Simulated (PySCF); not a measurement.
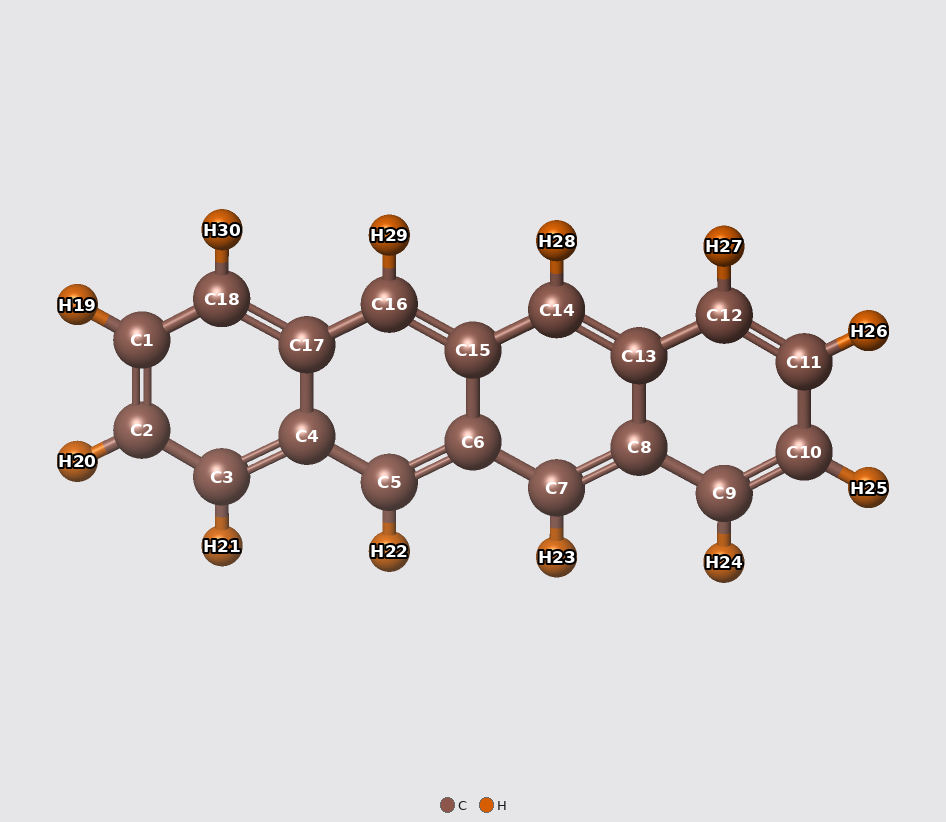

Computed geometry: GFN2-xTB optimisation. No frequency run is at hand to confirm it as a minimum. Method: delta-SCF UKS SCAN, pcX-2 on the ionised atom, pcseg-1 elsewhere, spin-free X2C (atomic blocks) (PySCF 2.14.0).

Give the core-electron binding energies (to vacuum) of C2 1s, C9 1s.

```tsv
atom	level	binding energy (eV)
C2	1s	289.6
C9	1s	289.6
```

Run time: the PySCF run behind this (30 atoms in its input) took 1.7 min of wall time on one thread of AMD EPYC 9R45, with a peak memory of 0.7 GiB. The host was shared with other jobs, which can slow a run.
